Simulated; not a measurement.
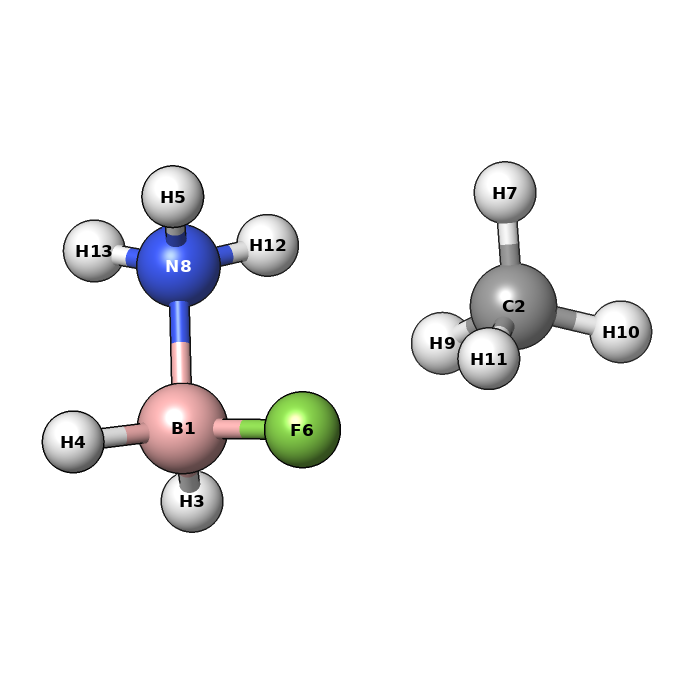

Numbered structure. The computed structure is the end point of a PBE0-D4/def2-TZVP optimisation.

What are the angles H3–B1–F6, H3–B1–N8, H4–B1–F6, H4–B1–N8, F6–B1–N8, B1–N8–H5, B1–N8–H12, B1–N8–H13?

```tsv
angle	degrees
H3–B1–F6	114.0
H3–B1–N8	104.6
H4–B1–F6	113.9
H4–B1–N8	104.8
F6–B1–N8	103.2
B1–N8–H5	110.2
B1–N8–H12	109.9
B1–N8–H13	110.9
```

Timing: the PBE0-D4/def2-TZVP run behind this (13 atoms in its input) needed 2.5 min on 4 threads of Arm Neoverse V2. The host was shared with other jobs. The program was a development build.
